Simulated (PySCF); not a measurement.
# SbH2I (SMILES [H][Sb]([H])[I]) at 5 levels

Aim: a comparison of 5 runs (B2PLYP/STO-3G, M06-2X/STO-3G, PBE/STO-3G, MP2/STO-3G, FCI/STO-3G) of SbH2I. The job is set up through a Python script.

Program for the calculation: PySCF 2.14.0.

2 further runs of the same task are left out: 2 set aside as unsound or not needed.

### 1 The molecule

The species is SbH2I (4 atoms), meant as a singlet with charge 0. As SMILES, `[H][Sb]([H])[I]`. Geometry: a GFN2-xTB relaxation, a rough one for these elements and not checked as a minimum.

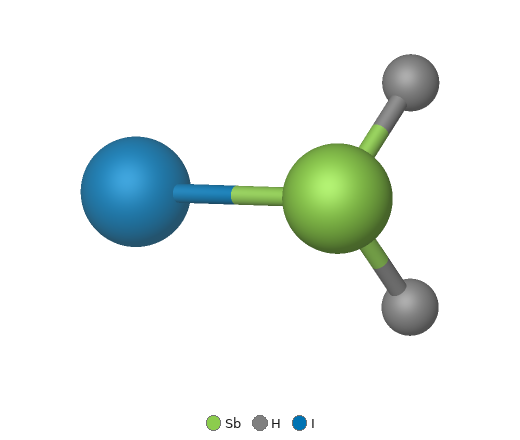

Viewed from a chosen angle; antimony green, hydrogen grey, iodine blue.

### 2 A single-point energy at B2PLYP/STO-3G (run 1)

Input file run.py:

```python
# SbH2I
from pyscf import gto, dft, mp

mol = gto.M(
    atom='''
Sb     0.103120     0.190920     0.878310
H      1.480610     0.166700    -0.122450
H     -0.544890     1.386340    -0.146150
I     -1.038840    -1.743960    -0.609710
''',
    spin=0,
    charge=0,
    basis='sto-3g',
    max_memory=1860,
    verbose=3,
)

mf = dft.RKS(mol, xc='0.53*HF + 0.47*B88, 0.73*LYP')
mf.conv_tol = 1e-10
mf.grids.level = 5
mf.kernel()
if not mf.converged:
    mf = mf.newton().run(mf.mo_coeff, mf.mo_occ)

pt = mp.MP2(mf, frozen=36).run()
e_tot = mf.e_tot + 0.27 * pt.e_corr
print('PT2 part  %.8f' % (0.27 * pt.e_corr))
print('Final energy', e_tot)
```

The run is started by

```bash
OMP_NUM_THREADS=1 python run.py
```

What it wrote:

```text
converged SCF energy = -13106.4928913251
E(RMP2) = -13106.5407431712  E_corr = -0.047851846038864
E(SCS-RMP2) = -13106.5494811041  E_corr = -0.0565897789085986
PT2 part  -0.01292000
Final energy -13106.505811323581
```

It took 3.6 s on 1 thread of Arm Neoverse V1, shared host; peak memory 0.3 GiB.

### 3 The energy at M06-2X/STO-3G (run 2)

Input file input.py:

```python
from pyscf import gto, dft

mol = gto.M(
    atom=[
    ('Sb', (0.103120, 0.190920, 0.878310)),
    ('H', (1.480610, 0.166700, -0.122450)),
    ('H', (-0.544890, 1.386340, -0.146150)),
    ('I', (-1.038840, -1.743960, -0.609710)),
],
    max_memory=1860,
    basis='sto-3g',
    spin=0,
    verbose=3,
    charge=0,
)

myscf = dft.RKS(mol, xc='m06-2x')
myscf.grids.level = 5
myscf.conv_tol = 1e-10
myscf.kernel()
if not myscf.converged:
    myscf = myscf.newton().run(myscf.mo_coeff, myscf.mo_occ)

e_final = myscf.e_tot
print('E = %.10f Eh' % e_final)
```

The run is started by

```bash
OMP_NUM_THREADS=1 python input.py
```

What it wrote:

```text
converged SCF energy = -13107.9516820437
E = -13107.9516820437 Eh
```

Wall time 6.3 s (1 thread of Arm Neoverse V1, shared host); peak memory 0.36 GiB.

### 4 The energy at PBE/STO-3G (run 3)

Input file calc.py:

```python
from pyscf import gto, dft

mol = gto.M(
    atom='''
Sb     0.103120     0.190920     0.878310
H      1.480610     0.166700    -0.122450
H     -0.544890     1.386340    -0.146150
I     -1.038840    -1.743960    -0.609710
''',
    verbose=4,
    basis='sto-3g',
    spin=0,
    max_memory=1860,
)

ks = dft.RKS(mol)
ks.xc = 'pbe'
ks.grids.level = 5
ks.conv_tol = 1e-10
ks.kernel()
if not ks.converged:
    ks = ks.newton().run(ks.mo_coeff, ks.mo_occ)

e_final = ks.e_tot
print('E(%s) = %.9f' % ('PBE', e_final))
```

The run is started by

```bash
OMP_NUM_THREADS=1 python calc.py
```

What it wrote:

```text
PySCF version 2.14.0

[... 73 lines left out ...]
converged SCF energy = -13106.2406956938
E(PBE) = -13106.240695694
```

Wall time 3.6 s (1 thread of Arm Neoverse V1, shared host); peak memory 0.3 GiB.

Run 4 isn't shown in full; the table further down has it.

### 5 The energy at FCI/STO-3G (run 5)

Input file input.py:

```python
from pyscf import gto, mcscf
from pyscf import fci

system = gto.M(
    atom='''
Sb     0.194869     0.360787     1.659765
H      2.797947     0.315017    -0.231397
H     -1.029693     2.619803    -0.276183
I     -1.963123    -3.295607    -1.152185
''',
    basis='sto-3g',
    verbose=3,
    max_memory=1860,
    unit='bohr',
    spin=0,
)

mf = system.RHF()
mf.conv_tol = 1e-10
mf.kernel()
if not mf.converged:
    mf = mf.newton().run(mf.mo_coeff, mf.mo_occ)

cas = mcscf.CASCI(mf, mf.mo_coeff.shape[-1] - 36, (system.nelec[0] - 36, system.nelec[1] - 36))  # full CI above the frozen core
cas.fcisolver = fci.direct_spin0.FCI(system)  # even spin states alone
cas.kernel()
print('<S^2> = %.4f' % cas.fcisolver.spin_square(cas.ci, cas.ncas, cas.nelecas)[0])
energy = cas.e_tot
print(f'total energy: {energy:.8f} hartree')
```

The run is started by

```bash
OMP_NUM_THREADS=1 python input.py
```

What it wrote:

```text
converged SCF energy = -13103.2517316368
CASCI E = -13103.3059285700  E(CI) = -258.403816230508  S^2 = 0.0000000
<S^2> = 0.0000
total energy: -13103.30592857 hartree
```

Wall time 79 s (1 thread of Arm Neoverse V1, shared host); peak memory 0.41 GiB.

### 6 Overview of the runs

```tsv
run	level	frozen core orbitals	integration grid	energy (Eh)	dipole moment (D) of the reference	HOMO energy (eV)	LUMO energy (eV)	wall time
1	B2PLYP/STO-3G	36	5	-13106.505811	2.16	-5.38	2.99	3.6 s
2	M06-2X/STO-3G	–	5	-13107.951682	2.06	-5.55	2.22	6.3 s
3	PBE/STO-3G	–	5	-13106.240696	1.98	-3.47	0.65	3.6 s
4	MP2/STO-3G	36	–	-13103.287671	2.36	-6.81	5.40	1.3 s
5	FCI/STO-3G	36	–	-13103.305929	2.36	-6.81	5.40	79 s
```

### 7 Results

| quantity | value |
| --- | --- |
| run 5: total energy | -13103.30593 Eh |
| run 5: dipole moment (Hartree–Fock density) | 2.36 D |
| run 5: HOMO energy (Hartree–Fock orbitals) | -6.81 eV |
| run 5: LUMO energy (Hartree–Fock orbitals) | 5.40 eV |
| run 5: HOMO–LUMO gap (Hartree–Fock orbitals) | 12.20 eV |
| run 5: correlation energy (36 core orbitals frozen) | -54.2 mEh |

Against full CI in this basis: MP2 +18.3 mEh. Over runs 1, 2, 3 the dipole moment (its size) runs from 1.98 D (PBE/STO-3G) to 2.16 D (B2PLYP/STO-3G). A double hybrid's value is that of its SCF part. Over runs 1, 2, 3 the HOMO–LUMO gap runs from 4.11 eV (PBE/STO-3G) to 8.37 eV (B2PLYP/STO-3G). Totals of different functionals can't be ranked against each other. In runs 1, 2, 3, 4, 5 the basis is minimal, so the values are rough. In runs 1, 2, 3, 4, 5 relativity is left out where basis or elements ask for it. All runs together took 94 s, the longest 79 s.
